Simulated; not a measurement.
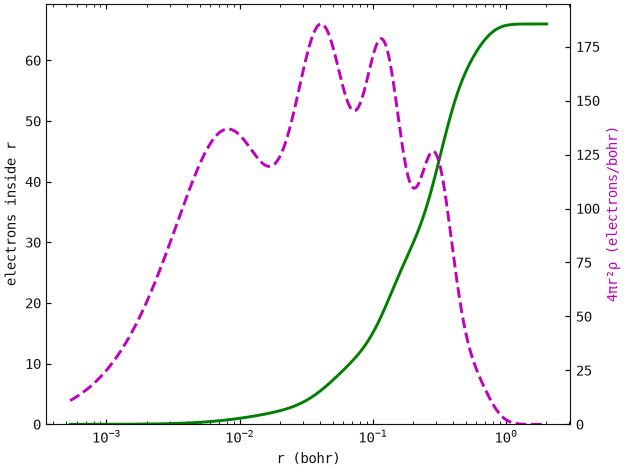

The plutonium ion Pu²⁸⁺ in the configuration [Kr] 4d10 4f14 5s2 5p4 (high spin). The calculation used the in-house radial solver at this level: scalar-relativistic Kohn-Sham, PBE, spin-polarised, spherical densities, point nucleus.

```
Z 94
configuration [Kr] 4d10 4f14 5s2 5p4
relativity scalar-relativistic
functional pbe,pbe
spin polarised
nucleus point
c 137.035999084
```

The plot shows the number of electrons inside radius r (solid) and the radial density 4πr²ρ (dashed).

Describe it and give its main numbers.

Answer. The count levels off at 66 electrons. Half of them lie within 0.229 bohr, 90 % within 0.533 bohr and 99 % within 0.883 bohr. The radial density has minima at 0.0167, 0.0726 and 0.205 bohr, where the count stands at 1.8, 10.8 and 30.4; these part the shells that the density resolves.

Cost: the run behind this needed 0.3 s of wall time on one thread (processor not recorded).
